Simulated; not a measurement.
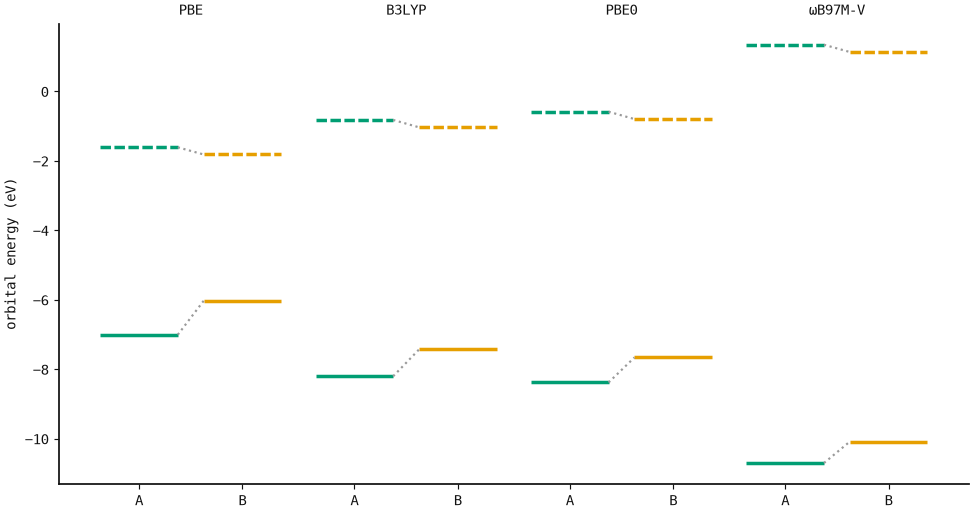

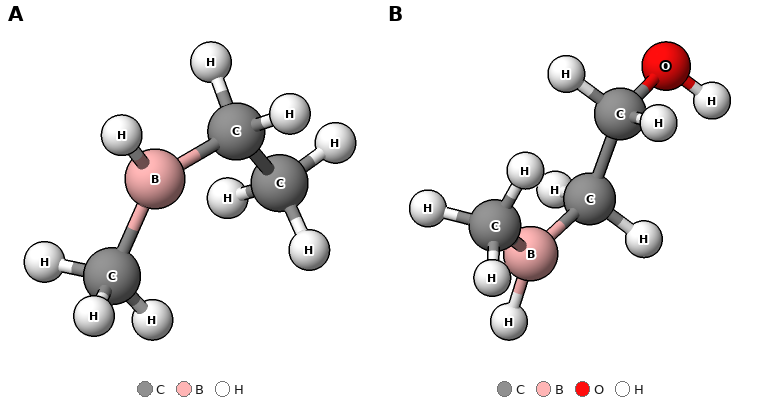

One change: A, C₃H₉B (SMILES CBCC), becomes B, C₃H₉BO (SMILES CBCCO). H on C is replaced by OH. HOMO (solid) and LUMO (dashed) computed in def2-TZVPP at PBE0-D4/def2-TZVP geometries, both minima by their frequencies, gas phase. Empty levels above zero depend strongly on the basis.

What does the change do to HOMO and LUMO?

PBE: the HOMO rises by 0.98 eV, the LUMO falls by 0.21 eV, and the separation goes from 5.40 to 4.21 eV. B3LYP: the HOMO rises by 0.77 eV, the LUMO falls by 0.21 eV, and the separation goes from 7.38 to 6.40 eV. PBE0: the HOMO rises by 0.72 eV, the LUMO falls by 0.21 eV, and the separation goes from 7.80 to 6.86 eV. ωB97M-V: the HOMO rises by 0.62 eV, the LUMO falls by 0.21 eV, and the separation goes from 12.04 to 11.22 eV.

Do the functionals agree on the effect?

They agree on the direction for both levels; the HOMO shift lies between 0.62 and 0.98 eV and the LUMO shift between −0.21 and −0.21 eV, while the separations themselves differ by up to 7.0 eV between functionals.

Caveats: one conformer of each flexible molecule.
